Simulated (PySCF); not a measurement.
# C6H10 (3-methylcyclopentene): levels of theory compared

Aim: a comparison of 6 runs (B2PLYP/6-31G*, BHLYP/6-31G*, M06-2X/6-31G*, M06-L/6-31G*, wB97X/6-31G*, SCS-MP2/6-31G*) of C6H10 (3-methylcyclopentene). Input form: a Python script.

The calculation is run with PySCF 2.14.0.

3 further runs of the same task are left out: 3 set aside as unsound or not needed.

## (1) Starting point

C6H10 has 16 atoms, charge 0, and is taken as a singlet. SMILES: `CC1C=CCC1`. The C2–H10 distance was set to 2.411 Å, away from the relaxed value. At this shape a bond of the SMILES string is far longer than usual.

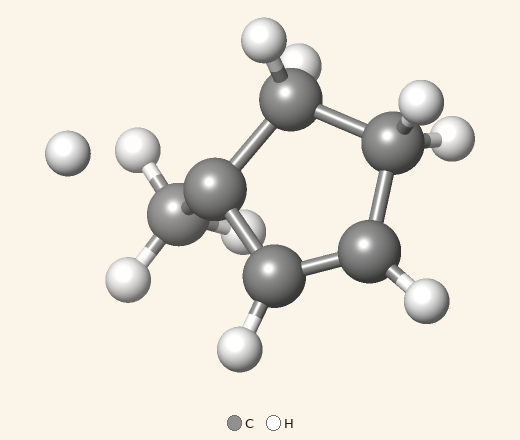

The structure, seen from a chosen angle (carbon grey, hydrogen white).

## (2) The energy at B2PLYP/6-31G(d) (spherical functions) (run 1)

The input, start.xyz:

```xyz
16

C     -1.444993    -1.131478     1.188687
C     -0.539413    -0.505148     0.127427
C      0.100407    -1.558978    -0.730613
C     -0.249903    -1.467198    -1.999653
C     -1.178143    -0.320658    -2.257203
C     -1.318463     0.365862    -0.884893
H     -0.866673    -1.769388     1.853827
H     -2.215413    -1.736518     0.715427
H     -1.924733    -0.358028     1.784937
H      1.152350     0.792220     1.252490
H      0.751287    -2.301308    -0.300753
H      0.066497    -2.117748    -2.797753
H     -0.766423     0.354252    -3.010893
H     -2.137953    -0.681278    -2.635283
H     -0.905453     1.373502    -0.917983
H     -2.364733     0.447042    -0.592863
```

The input, job.py:

```python
from pyscf import gto, dft, mp

mol = gto.M(
    atom='start.xyz',
    basis='6-31g*',
    max_memory=1860,
    verbose=3,
)

ks = dft.RKS(mol)
ks.xc = '0.53*HF + 0.47*B88, 0.73*LYP'
ks.conv_tol = 1e-10
ks.grids.level = 5
ks.kernel()
if not ks.converged:
    ks = ks.newton().run(ks.mo_coeff, ks.mo_occ)

pt = mp.MP2(ks, frozen=6).run()
etot = ks.e_tot + 0.27 * pt.e_corr
print('PT2 part  %.8f' % (0.27 * pt.e_corr))
print('E = %.10f Eh' % etot)
```

The run is started by

```bash
OMP_NUM_THREADS=1 python job.py
```

Standard output:

```text
converged SCF energy = -233.908490299967
E(RMP2) = -234.897120346569  E_corr = -0.98863004660137
E(SCS-RMP2) = -234.890462443365  E_corr = -0.981972143398065
PT2 part  -0.26693011
E = -234.1754204125 Eh
```

Wall time 75 s (1 thread of Intel Xeon at 2.50GHz (Skylake/Cascade Lake), shared host); peak memory 0.56 GiB.

## (3) The energy at BHLYP/6-31G(d) (spherical functions) (run 2)

The input, input.py:

```python
from pyscf import gto, dft

mol = gto.Mole()
mol.atom = [
    ('C', (-1.444993, -1.131478, 1.188687)),
    ('C', (-0.539413, -0.505148, 0.127427)),
    ('C', (0.100407, -1.558978, -0.730613)),
    ('C', (-0.249903, -1.467198, -1.999653)),
    ('C', (-1.178143, -0.320658, -2.257203)),
    ('C', (-1.318463, 0.365862, -0.884893)),
    ('H', (-0.866673, -1.769388, 1.853827)),
    ('H', (-2.215413, -1.736518, 0.715427)),
    ('H', (-1.924733, -0.358028, 1.784937)),
    ('H', (1.152350, 0.792220, 1.252490)),
    ('H', (0.751287, -2.301308, -0.300753)),
    ('H', (0.066497, -2.117748, -2.797753)),
    ('H', (-0.766423, 0.354252, -3.010893)),
    ('H', (-2.137953, -0.681278, -2.635283)),
    ('H', (-0.905453, 1.373502, -0.917983)),
    ('H', (-2.364733, 0.447042, -0.592863)),
]
mol.verbose = 4
mol.charge = 0
mol.max_memory = 1860
mol.basis = '6-31g*'
mol.spin = 0
mol.build()

mf = dft.RKS(mol)
mf.xc = 'bhandhlyp'
mf.grids.level = 5
mf.conv_tol = 1e-10
mf.kernel()
if not mf.converged:
    mf = mf.newton().run(mf.mo_coeff, mf.mo_occ)

e_final = mf.e_tot
print(f'total energy: {e_final:.8f} hartree')
```

The run is started by

```bash
OMP_NUM_THREADS=1 python input.py
```

Standard output:

```text
PySCF version 2.14.0

[... 88 lines left out ...]
converged SCF energy = -234.308919513279
total energy: -234.30891951 hartree
```

Wall time 71 s (1 thread of Intel Xeon at 2.50GHz (Skylake/Cascade Lake), shared host); peak memory 0.56 GiB.

Runs 3 to 4 aren't shown in full; the table further down has their settings and results.

## (4) The energy at wB97X/6-31G(d) (spherical functions) (run 5)

The input, input.py:

```python
from pyscf import gto, dft

mol = gto.M(
    atom='''
C     -2.730641    -2.138184     2.246293
C     -1.019343    -0.954591     0.240802
C      0.189742    -2.946041    -1.380658
C     -0.472248    -2.772602    -3.778797
C     -2.226368    -0.605956    -4.265495
C     -2.491534     0.691379    -1.672205
H     -1.637775    -3.343659     3.503225
H     -4.186524    -3.281543     1.351961
H     -3.637218    -0.676575     3.373042
H      2.177626     1.497079     2.366863
H      1.419727    -4.348842    -0.568341
H      0.125661    -4.001964    -5.286987
H     -1.448330     0.669439    -5.689763
H     -4.040146    -1.287429    -4.979963
H     -1.711058     2.595543    -1.734736
H     -4.468698     0.844787    -1.120349
''',
    basis='6-31g*',
    max_memory=1860,
    charge=0,
    unit='bohr',
    verbose=3,
)

myscf = dft.RKS(mol, xc='wb97x')
myscf.grids.level = 5
myscf.conv_tol = 1e-10
myscf.kernel()
if not myscf.converged:
    myscf = myscf.newton().run(myscf.mo_coeff, myscf.mo_occ)

etot = myscf.e_tot
print('Final energy', etot)
```

The run is started by

```bash
OMP_NUM_THREADS=1 python input.py
```

Standard output:

```text
converged SCF energy = -234.401243202037
Final energy -234.40124320203682
```

Wall time 2.4 min (1 thread of Intel Xeon at 2.50GHz (Skylake/Cascade Lake), shared host); peak memory 0.55 GiB.

## (5) A single-point energy at SCS-MP2/6-31G(d) (spherical functions) (run 6)

Edit input.py of step 4 so:

```diff
@@ -1,4 +1,4 @@
-from pyscf import gto, dft
+from pyscf import gto, mp
 
-mol = gto.M(
+molecule = gto.M(
     atom='''
@@ -21,17 +21,18 @@
 ''',
+    unit='bohr',
+    charge=0,
+    max_memory=1860,
+    verbose=4,
     basis='6-31g*',
-    max_memory=1860,
-    charge=0,
-    unit='bohr',
-    verbose=3,
+    spin=0,
 )
 
-myscf = dft.RKS(mol, xc='wb97x')
-myscf.grids.level = 5
-myscf.conv_tol = 1e-10
-myscf.kernel()
-if not myscf.converged:
-    myscf = myscf.newton().run(myscf.mo_coeff, myscf.mo_occ)
+calc0 = molecule.RHF()
+calc0.conv_tol = 1e-10
+calc0.kernel()
+if not calc0.converged:
+    calc0 = calc0.newton().run(calc0.mo_coeff, calc0.mo_occ)
 
-etot = myscf.e_tot
-print('Final energy', etot)
+pt = mp.MP2(calc0, frozen=6).run()
+energy = calc0.e_tot + 1.2 * pt.e_corr_os + pt.e_corr_ss / 3
+print('E(%s) = %.9f' % ('SCS-MP2', energy))
```

The run is started by

```bash
OMP_NUM_THREADS=1 python input.py
```

Standard output:

```text
PySCF version 2.14.0

[... 74 lines left out ...]
converged SCF energy = -232.820423019008
[... 1 line left out ...]
******** <class 'pyscf.mp.mp2.RMP2'> ********
nocc = 17, nmo = 98
frozen orbitals 6
E(RMP2) = -233.609221112009  E_corr = -0.788798093001086
E(SCS-RMP2) = -233.602745059242  E_corr = -0.782322040234115
E_corr(same-spin) = -0.189502697731372
E_corr(oppo-spin) = -0.599295395269715
E(SCS-MP2) = -233.602745059
```

Wall time 9 s (1 thread of Intel Xeon at 2.50GHz (Skylake/Cascade Lake), shared host); peak memory 0.3 GiB.

## (6) Overview of the runs

| run | level | frozen core orbitals | integration grid | energy (Eh) | dipole moment (D) of the reference | HOMO energy (eV) | LUMO energy (eV) | wall time |
| --- | --- | --- | --- | --- | --- | --- | --- | --- |
| 1 | B2PLYP/6-31G* (spherical functions) | 6 | 5 | -234.175420 | 3.33 | -6.38 | -0.91 | 75 s |
| 2 | BHLYP/6-31G* (spherical functions) | – | 5 | -234.308920 | 3.25 | -6.49 | -1.22 | 71 s |
| 3 | M06-2X/6-31G* (spherical functions) | – | 5 | -234.344329 | 2.80 | -6.65 | -1.40 | 1.8 min |
| 4 | M06-L/6-31G* (spherical functions) | – | 5 | -234.440223 | 3.18 | -5.08 | -2.90 | 2.2 min |
| 5 | wB97X/6-31G* (spherical functions) | – | 5 | -234.401243 | 3.10 | -7.81 | -0.20 | 2.4 min |
| 6 | SCS-MP2/6-31G* (spherical functions) | 6 | – | -233.602745 | 3.99 | -7.50 | 1.27 | 9 s |

## (7) Outcome

```
                                          quantity          value
                               run 6: total energy  -233.60275 Eh
       run 6: dipole moment (Hartree–Fock density)         3.99 D
        run 6: HOMO energy (Hartree–Fock orbitals)       -7.50 eV
        run 6: LUMO energy (Hartree–Fock orbitals)        1.27 eV
      run 6: HOMO–LUMO gap (Hartree–Fock orbitals)        8.77 eV
run 6: correlation energy (6 core orbitals frozen)     -782.3 mEh
```

Over runs 1, 2, 3, 4, 5 the dipole moment (its size) runs from 2.80 D (M06-2X/6-31G*) to 3.33 D (B2PLYP/6-31G*). A double hybrid's value is that of its SCF part. Over runs 1, 2, 3, 4, 5 the HOMO–LUMO gap runs from 2.19 eV (M06-L/6-31G*) to 7.61 eV (wB97X/6-31G*). Totals of different functionals can't be ranked against each other. In runs 1, 2, 3, 4, 5, 6 a closed-shell determinant meets a far-stretched bond, which it describes badly. All runs together took 9.1 min, the longest 2.4 min.
